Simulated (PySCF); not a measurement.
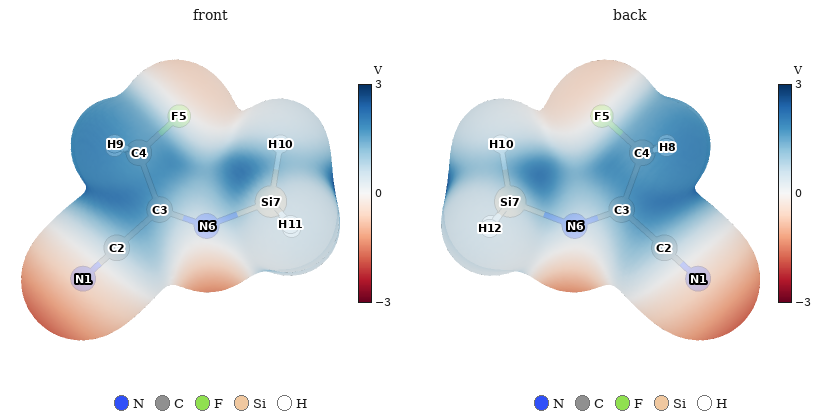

The picture shows: C₃H₅FN₂Si. The electrostatic potential painted on the density surface at 0.004 e/bohr³, seen from the front and from behind; red is negative and blue positive.

Geometry: GFN2-xTB.

Method: PBE0/pcSseg-1, SCF density, gas phase, non-relativistic (PySCF).

```yaml
atoms:
  - { symbol: N, position_ang: [2.5980, -2.1387, 0.1825] }
  - { symbol: C, position_ang: [1.7300, -1.3924, 0.1775] }
  - { symbol: C, position_ang: [0.6372, -0.4610, 0.1567] }
  - { symbol: C, position_ang: [0.5427, 0.3285, 1.4488] }
  - { symbol: F, position_ang: [-0.5058, 1.2007, 1.4460] }
  - { symbol: N, position_ang: [-0.0819, -0.3969, -0.8614] }
  - { symbol: Si, position_ang: [-1.4536, 0.4567, -1.4557] }
  - { symbol: H, position_ang: [0.4038, -0.3554, 2.2956] }
  - { symbol: H, position_ang: [1.4605, 0.9115, 1.5977] }
  - { symbol: H, position_ang: [-2.0958, 1.4758, -0.6297] }
  - { symbol: H, position_ang: [-0.8806, 1.0358, -2.6687] }
  - { symbol: H, position_ang: [-2.3533, -0.6652, -1.7153] }
```

> Describe the electrostatic potential map.

The most negative region (about −1.7 V, or −39 kcal/mol for a unit charge) lies over N1, the most positive (about +2.5 V, or +58 kcal/mol for a unit charge) over Si7. N1 is a likely acceptor of a hydrogen bond.

> How polar is the molecule by this calculation?

Its dipole moment is 2.81 D.

Cost: the PBE0/pcSseg-1 NMR shielding run behind this (12 atoms in its input) took 21 s of wall time on one thread of Arm Neoverse V2, with a peak memory of 0.71 GiB. The host was shared with other jobs, which can slow a run.
